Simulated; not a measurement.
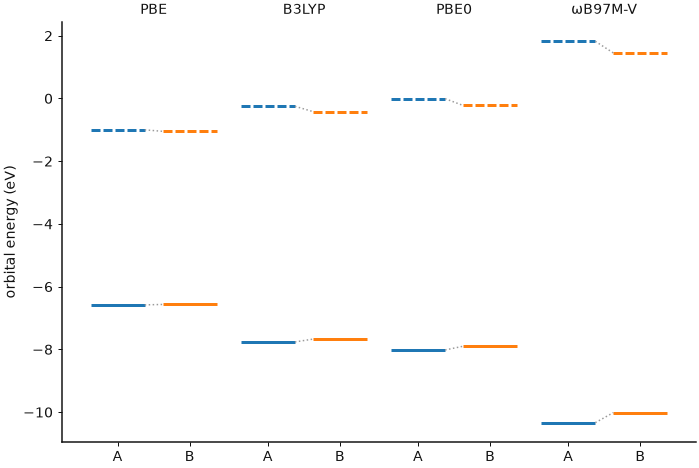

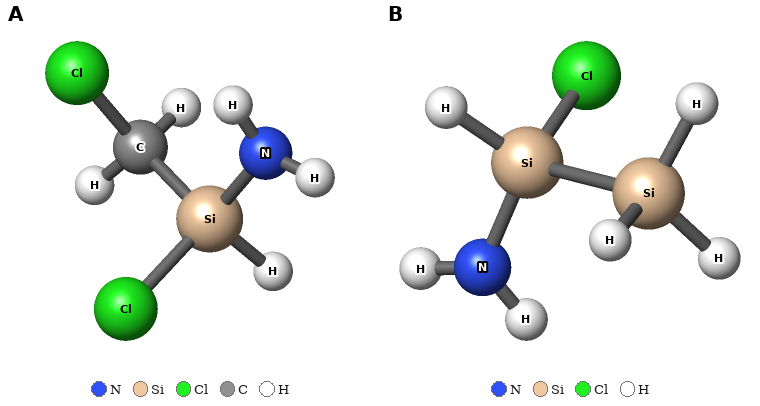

One change: A, CH₅Cl₂NSi (SMILES N[Si@@H](Cl)CCl), becomes B, Si₂NH₆Cl (SMILES N[Si@@H]([SiH3])Cl). CH₂Cl (bound through C) on Si is replaced by SiH₃. HOMO (solid) and LUMO (dashed) computed in def2-TZVPP at PBE0-D4/def2-TZVP geometries, both minima by their frequencies, gas phase. Empty levels above zero depend strongly on the basis.

What does the change do to HOMO and LUMO?

PBE: the HOMO hardly moves, the LUMO falls by 0.05 eV, and the separation goes from 5.58 to 5.52 eV. B3LYP: the HOMO rises by 0.09 eV, the LUMO falls by 0.17 eV, and the separation goes from 7.51 to 7.25 eV. PBE0: the HOMO rises by 0.12 eV, the LUMO falls by 0.22 eV, and the separation goes from 8.01 to 7.67 eV. ωB97M-V: the HOMO rises by 0.32 eV, the LUMO falls by 0.37 eV, and the separation goes from 12.16 to 11.47 eV.

Do the functionals agree on the effect?

They agree on the direction for both levels; the HOMO shift lies between 0.01 and 0.32 eV and the LUMO shift between −0.37 and −0.05 eV, while the separations themselves differ by up to 6.6 eV between functionals.

Known limits of this run: one conformer of each flexible molecule.
